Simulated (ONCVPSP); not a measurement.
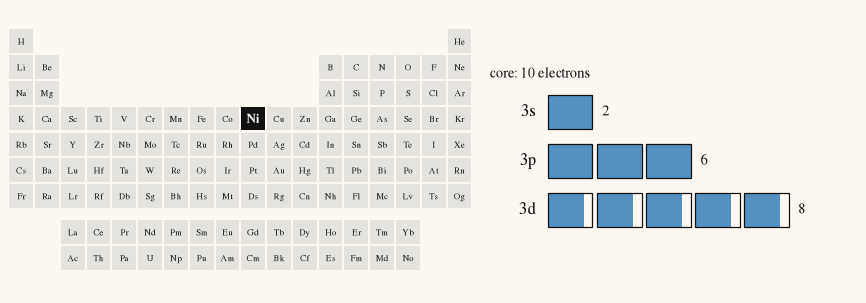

Fig. 1: Left, the place of nickel in the periodic table; right, the valence shells of the reference configuration: a box for each of the 2l + 1 orbitals, shaded by the share of the shell that is filled, with the electron count at the right.

Ni: pseudopotential generation (part 1 of 2)

Nickel (Ni, Z = 28), core [Ne], reference valence 3s2 3p6 3d8 (an ion of charge +2), valence charge 18. Computed at this level: ONCV potential, PBE, fully relativistic, made with ONCVPSP 4.0.1.

Input file:
```
# ATOM AND REFERENCE CONFIGURATION
# atsym  z   nc   nv     iexc    psfile
  Ni 28.00    3    3        4      upf
#
#   n    l    f
    1    0    2.00
    2    0    2.00
    2    1    6.00
    3    0    2.00
    3    1    6.00
    3    2    8.00
#
# PSEUDOPOTENTIAL AND OPTIMIZATION
# lmax
    2
#
#   l,   rc,      ep,       ncon, nbas, qcut
    0    0.95    0.00    4    7   16.60
    1    0.80    0.00    5   10   10.60
    2    1.70    0.00    3    8    7.60
#
# LOCAL POTENTIAL
# lloc, lpopt,  rc(5),   dvloc0
    4    5    0.60    2.00
#
# VANDERBILT-KLEINMAN-BYLANDER PROJECTORs
# l, nproj, debl
    0    1    3.50
    1    2    0.50
    2    3    3.50
#
# MODEL CORE CHARGE
# icmod, fcfact, rcfact
    2    0.15    1.10
#
# LOG DERIVATIVE ANALYSIS
# epsh1, epsh2, depsh
   -6.00    5.00    0.04
#
# OUTPUT GRID
# rlmax, drl
    6.00    0.01
#
# TEST CONFIGURATIONS
# ncnf
    4
# nvcnf
#   n    l    f
    4
    3    0    2.00
    3    1    6.00
    3    2    8.00
    4    0    2.00
#
    4
    3    0    2.00
    3    1    6.00
    3    2    8.00
    4    0    1.00
#
    3
    3    0    2.00
    3    1    6.00
    3    2    7.00
#
    4
    3    0    2.00
    3    1    5.00
    3    2    8.00
    4    0    2.00
#
```

Hardware: 1 CPU thread, shared host.

Launched with:
```bash
oncvpspr.x < Ni.dat > Ni.out
```

Log (extracts):
```
ONCVPSP  (Optimized Norm-Conservinng Vanderbilt PSeudopotential)
relativistic version 4.0.1

#   n    l    f        energy (Ha)
    1    0    2.00    -3.0245030D+02
    2    0    2.00    -3.6781788D+01
    2    1    6.00    -3.1532161D+01    -3.2174820D+01
    3    0    2.00    -4.8037262D+00
    3    1    6.00    -3.3204672D+00    -3.4013466D+00
    3    2    8.00    -1.0387554D+00    -1.0477703D+00

Reference configufation results
  iterations    24
  all-electron total energy (Ha)   -1.51959871D+03

Begin loop to  construct optimized pseudo wave functions
and semi-local pseudopoentials for all angular momenta

Calculating optimized projector #   1

 for l=   0

    Fraction of norm inside rc  0.800566
    Optimizing pswf for qcut=  16.62 a_B^-1,  ecut= 138.09 Ha
    Residual kinetic energy error=  8.43D-08 Ha

    Energy error per electron        Cutoff
         Ha          eV             Ha
         0.01000     0.27211       64.51
         0.00100     0.02721       82.91
         0.00010     0.00272       99.33
         0.00001     0.00027      112.51

WARNING wellstate: negative energy specified for n= 4 l=  1
WARNING scattering state with energy  0.25000000
WARNING will be used for the first projector

   Wellstate for l =  1  n =  5 kap= -2
     eigenvalue =   0.2500
     asymptotic potential =   0.7500
     half-point radius =  4.0877

Calculating optimized projector #   1

 for l=   1

    Fraction of norm inside rc  0.581539
    Optimizing pswf for qcut=  10.59 a_B^-1,  ecut=  56.05 Ha
    Residual kinetic energy error=  1.67D-03 Ha

    Energy error per electron        Cutoff
         Ha          eV             Ha
         0.01000     0.27211       29.97
         0.00100     0.02721       90.84
         0.00010     0.00272      462.84
         0.00001     0.00027      537.33

Calculating optimized projector #   2

 for l=   1

    Fraction of norm inside rc  0.021437
    Optimizing pswf for qcut=  10.59 a_B^-1,  ecut=  56.05 Ha
    Residual kinetic energy error=  1.07D-04 Ha

    Energy error per electron        Cutoff
         Ha          eV             Ha
         0.01000     0.27211       21.28
         0.00100     0.02721       30.32
         0.00010     0.00272       57.29
         0.00001     0.00027      291.06

   Wellstate for l =  1  n =  5 kap=  1
     eigenvalue =  -2.9013

Calculating optimized projector #   1

 for l=   1

    Fraction of norm inside rc  0.594287
    Optimizing pswf for qcut=  10.59 a_B^-1,  ecut=  56.05 Ha
    Residual kinetic energy error=  1.54D-03 Ha

    Energy error per electron        Cutoff
         Ha          eV             Ha
         0.01000     0.27211       30.82
         0.00100     0.02721       73.13
         0.00010     0.00272      462.00
         0.00001     0.00027      537.20

Calculating optimized projector #   2

 for l=   1

    Fraction of norm inside rc  0.021250
    Optimizing pswf for qcut=  10.59 a_B^-1,  ecut=  56.05 Ha
    Residual kinetic energy error=  9.57D-05 Ha

    Energy error per electron        Cutoff
         Ha          eV             Ha
         0.01000     0.27211       21.88
         0.00100     0.02721       31.17
         0.00010     0.00272       54.89
         0.00001     0.00027      268.94

   Wellstate for l =  2  n =  6 kap= -3
     eigenvalue =   2.4612
     asymptotic potential =   2.9612
     half-point radius =  3.6591

   Wellstate for l =  2  n =  7 kap= -3
     eigenvalue =   5.9612
     asymptotic potential =   6.4612
     half-point radius =  3.1438

Calculating optimized projector #   1

 for l=   2

    Fraction of norm inside rc  0.904129
    Optimizing pswf for qcut=   7.61 a_B^-1,  ecut=  28.95 Ha
    Residual kinetic energy error=  2.64D-04 Ha

    Energy error per electron        Cutoff
         Ha          eV             Ha
         0.01000     0.27211       22.99
         0.00100     0.02721       26.74
         0.00010     0.00272       60.66
         0.00001     0.00027      147.34

Calculating optimized projector #   2

 for l=   2

    Fraction of norm inside rc  0.104991
    Optimizing pswf for qcut=   7.61 a_B^-1,  ecut=  28.95 Ha
    Residual kinetic energy error=  2.03D-03 Ha

    Energy error per electron        Cutoff
         Ha          eV             Ha
         0.01000     0.27211       25.32
         0.00100     0.02721       37.49
         0.00010     0.00272      115.05

Calculating optimized projector #   3

 for l=   2

    Fraction of norm inside rc  0.071769
    Optimizing pswf for qcut=   7.61 a_B^-1,  ecut=  28.95 Ha
    Residual kinetic energy error=  2.23D-02 Ha

    Energy error per electron        Cutoff
         Ha          eV             Ha
         0.01000     0.27211       31.27
         0.00100     0.02721       70.03
         0.00010     0.00272      135.02
         0.00001     0.00027      177.11

   Wellstate for l =  2  n =  6 kap=  2
     eigenvalue =   2.4522

   Wellstate for l =  2  n =  7 kap=  2
     eigenvalue =   5.9601

Calculating optimized projector #   1

 for l=   2

    Fraction of norm inside rc  0.906239
    Optimizing pswf for qcut=   7.61 a_B^-1,  ecut=  28.95 Ha
    Residual kinetic energy error=  2.68D-04 Ha

    Energy error per electron        Cutoff
         Ha          eV             Ha
         0.01000     0.27211       23.02
         0.00100     0.02721       26.76
         0.00010     0.00272       61.20
         0.00001     0.00027      147.70

Calculating optimized projector #   2

 for l=   2

    Fraction of norm inside rc  0.105332
    Optimizing pswf for qcut=   7.61 a_B^-1,  ecut=  28.95 Ha
    Residual kinetic energy error=  2.06D-03 Ha

    Energy error per electron        Cutoff
         Ha          eV             Ha
         0.01000     0.27211       25.35
         0.00100     0.02721       37.72
         0.00010     0.00272      115.29

Calculating optimized projector #   3

 for l=   2

    Fraction of norm inside rc  0.071929
    Optimizing pswf for qcut=   7.61 a_B^-1,  ecut=  28.95 Ha
    Residual kinetic energy error=  2.26D-02 Ha

    Energy error per electron        Cutoff
         Ha          eV             Ha
         0.01000     0.27211       31.31
         0.00100     0.02721       70.33
         0.00010     0.00272      135.22
         0.00001     0.00027      177.52

Construct Vanderbilt / Kleinmman-Bylander projectors

B matrix Hermiticity error, ll=  1  kap= -2
   1   2   -3.5175D-04

  Orthonormal projector coefficients  1.7665E+01  5.5785E+00

B matrix Hermiticity error, ll=  1  kap=  1
   1   2   -3.6373D-04

  Orthonormal projector coefficients  1.7279E+01  5.3373E+00

B matrix Hermiticity error, ll=  2  kap= -3
   1   2    2.1866D-04
   1   3   -2.9857D-04
   2   3    1.4430D-04

  Orthonormal projector coefficients -9.0840E+01 -6.3795E+00 -3.3153E+00

B matrix Hermiticity error, ll=  2  kap=  2
   1   2    2.2046D-04
   1   3   -3.0210D-04
   2   3    1.4467D-04

  Orthonormal projector coefficients -8.5696E+01 -6.4001E+00 -3.3243E+00

 Orthonormal scalar projector coefficients, l =  1
  1.7531E+01  5.4962E+00  7.2544E-03  1.1317E-04

 Orthonormal spin-orbit projector coefficients, l =  1
  6.1831E-01 -3.3846E-01  1.4856E-01 -1.0178E-02

 Orthonormal scalar projector coefficients, l =  2
 -8.8782E+01 -6.3879E+00 -3.3190E+00 -2.8155E-04 -2.4078E-07 -1.4667E-08

 Orthonormal spin-orbit projector coefficients, l =  2
 -2.0726E+00  1.3123E-02  8.1708E-03  5.7673E-03 -9.1264E-05 -4.7406E-06

Model core correction analysis
  based on d2Exc/dn_idn_j

d2excae - all-electron derivatives

   -3.246054D-02   -3.009922D-02   -2.255554D-02
   -3.009928D-02   -2.906240D-02   -2.232260D-02
   -2.255566D-02   -2.232266D-02   -2.140669D-02

d2excps - pseudofunction derivatives with no core correction

   -4.938695D-02   -4.594890D-02   -2.570079D-02
   -4.594912D-02   -4.389787D-02   -2.572695D-02
   -2.570109D-02   -2.572700D-02   -2.952550D-02

rms 2nd derivative error    1.114503E-02

amplitude prefactor, scale prefactor
    7.0407    1.2411

d2excps - pseudofunction derivatives with core correction

   -4.811420D-02   -4.411972D-02   -2.568019D-02
   -4.412012D-02   -4.100418D-02   -2.566277D-02
   -2.568049D-02   -2.566282D-02   -2.964071D-02

rms 2nd derivative error    9.946760E-03

Pseudoatom total energy -157.947268

Diagnostic tests using Vanderbilt-Kleinman-Bylander pseudopotentials
  relativistic with J = L +/- 1/2 projectors

   l  kap   rcore       rmatch      e in        delta e    norm test   slope test

   0  -1   0.9552936   0.9842984  -4.8037262  -0.0000379   0.9999898   1.0000109

   1  -2   0.8031477   0.8275330  -3.3204672  -0.0001168   1.0002006   1.0003165
   1   1   0.8031477   0.8275330  -3.4013466   0.0000216   1.0002143   1.0002218
   1  -2   0.8031477   0.8275330   0.2500000   0.0000314   1.0005234   1.0005234
   1   1   0.8031477   0.8275330   0.2457517   0.0000391   1.0005322   1.0005322

   2  -3   1.7066364   1.7584536  -1.0387554  -0.0001255   0.9997073   0.9996072
   2   2   1.7066364   1.7584536  -1.0477703  -0.0001229   0.9997091   0.9995886
   2  -3   1.7066364   1.7584536   2.4612446  -0.0007617   1.0000438   1.0000438
   2   2   1.7066364   1.7584536   2.4600660  -0.0007630   1.0000425   1.0000425
   2  -3   1.7066364   1.7584536   5.9612446  -0.0000598   1.0004893   1.0004893
   2   2   1.7066364   1.7584536   5.9599470  -0.0000612   1.0004912   1.0004912

Diagnostic tests using Vanderbilt-Kleinman-Bylander pseudopotentials
  relativistic with scalar and spin-orbit non-local projectors

   l  kap   rcore       rmatch      e in        delta e    norm test   slope test

   0  -1   0.9552936   0.9842984  -4.8037262  -0.0000379   0.9999898   1.0000109

   1  -2   0.8031477   0.8275330  -3.3204672  -0.0001962   1.0002061   1.0002721
   1   1   0.8031477   0.8275330  -3.4013466  -0.0000605   1.0002204   1.0001800
   1  -2   0.8031477   0.8275330   0.2500000  -0.0001815   1.0005361   1.0005361
   1   1   0.8031477   0.8275330   0.2457517  -0.0001785   1.0005449   1.0005449

   2  -3   1.7066364   1.7584536  -1.0387554  -0.0000045   0.9996140   0.9996326
   2   2   1.7066364   1.7584536  -1.0477703  -0.0000081   0.9996118   0.9996021
   2  -3   1.7066364   1.7584536   2.4612446  -0.0006963   1.0000504   1.0000504
   2   2   1.7066364   1.7584536   2.4600660  -0.0007086   1.0000501   1.0000501
   2  -3   1.7066364   1.7584536   5.9612446  -0.0000215   1.0004931   1.0004931
   2   2   1.7066364   1.7584536   5.9599470  -0.0000297   1.0004931   1.0004931

Ghost test for J = L + 1/2

 Testing for bound ghosts
   n   l    E NL Schr. Eq   E Basis Diag.   E Cutoff

   1   0       -4.803764       -4.803624    139.18

   2   1       -3.320584       -3.314645    774.18

       2                      -51.262443    152.45  WARNING - GHOST(-)
   3   2       -1.038881       -1.038627    152.45

 Testing for highly-localized positive-energy ghosts
       l    <radius>/rc     E Basis Diag.   E Cutoff

Ghost test for J = L - 1/2

 Testing for bound ghosts
   n   l    E NL Schr. Eq   E Basis Diag.   E Cutoff

   1   0       -4.803764       -4.803624    139.18

   2   1       -3.401325       -3.396032    774.18

       2                      -46.438104    152.45  WARNING - GHOST(-)
   3   2       -1.047893       -1.047646    152.45

 Testing for highly-localized positive-energy ghosts
       l    <radius>/rc     E Basis Diag.   E Cutoff

Test configuration 0

   n   l kap    f        eae           eps        diff
   1   0  -1  2.0000 -302.45030444
   2   0  -1  2.0000  -36.78178759
   2   1  -2  4.0000  -31.53216075
   2   1   1  2.0000  -32.17482029
   3   0  -1  2.0000   -4.80372624   -4.80376410   -3.79E-05
   3   1  -2  4.0000   -3.32046724   -3.32058407   -1.17E-04
   3   1   1  2.0000   -3.40134658   -3.40132500    2.16E-05
   3   2  -3  4.8000   -1.03875537   -1.03888086   -1.25E-04
   3   2   2  3.2000   -1.04777029   -1.04789316   -1.23E-04

    Total energies and differences
      AE_ref= -1.51959871E+03  AE_tst= -1.51959871E+03  dif=  0.00E+00
      PS_ref= -1.57947268E+02  PS_tst= -1.57947268E+02  dif=  6.25E-13
      PSP excitation error= -6.25E-13

Test configuration 1

   n   l kap    f        eae           eps        diff
   1   0  -1  2.0000 -301.71982488
   2   0  -1  2.0000  -36.06988685
   2   1  -2  4.0000  -30.81878908
   2   1   1  2.0000  -31.46127665
   3   0  -1  2.0000   -4.08029207   -4.07139383    8.90E-03
   3   1  -2  4.0000   -2.59614398   -2.58787358    8.27E-03
   3   1   1  2.0000   -2.67729226   -2.66859950    8.69E-03
   3   2  -3  4.8000   -0.32260604   -0.31375617    8.85E-03
   3   2   2  3.2000   -0.33139842   -0.32245547    8.94E-03
   4   0  -1  2.0000   -0.20735990   -0.20945101   -2.09E-03

    Total energies and differences
      AE_ref= -1.51959871E+03  AE_tst= -1.52057896E+03  dif= -9.80E-01
      PS_ref= -1.57947268E+02  PS_tst= -1.58935870E+02  dif= -9.89E-01
      PSP excitation error=  8.35E-03

Test configuration 2
```

(Continued in part 2.) Outcome of the run: generated, with a ghost state.

The ONCVPSP run behind this took 6.6 s (wall time) on one thread (processor not recorded).
